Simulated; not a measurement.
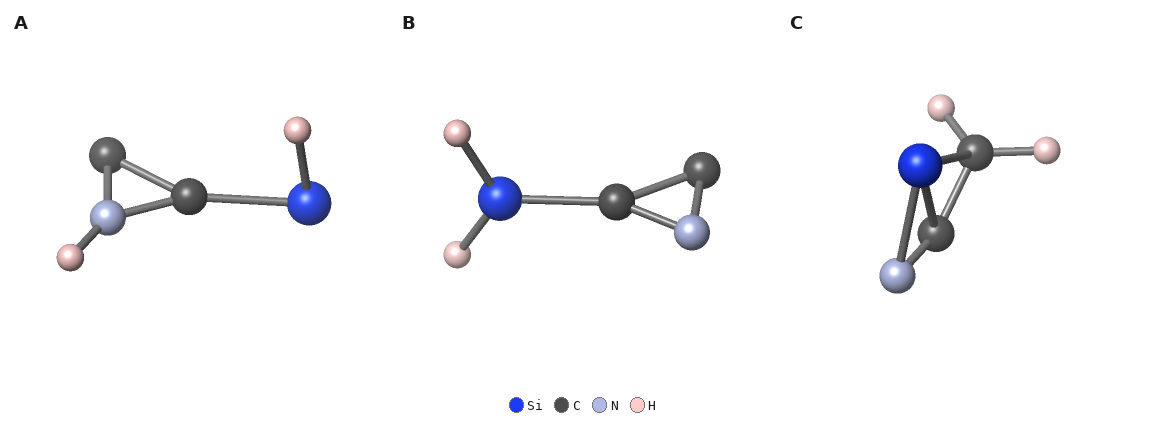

3 stationary structures of one formula. State: charge +1, singlet. Geometries: PBE0-D4/def2-TZVP. Electronic energies: RHF-CCSD(T) (frozen core)/def2-TZVPP, without zero-point energy. No frequency run is at hand to confirm each as a minimum.

### Which is lowest in energy, and by how much?

C is lowest (Cs); A lies 3.885 eV above it (C1), B lies 3.982 eV above it (Cs).

Time and hardware: 3 timed runs behind this (CCSD(T)/def2-TZVPP; inputs of 6 atoms) needed 9.5 to 23 s of wall time each, on 2 threads of Arm Neoverse V2. The hosts were shared, so the times are rough. The program was a development build.
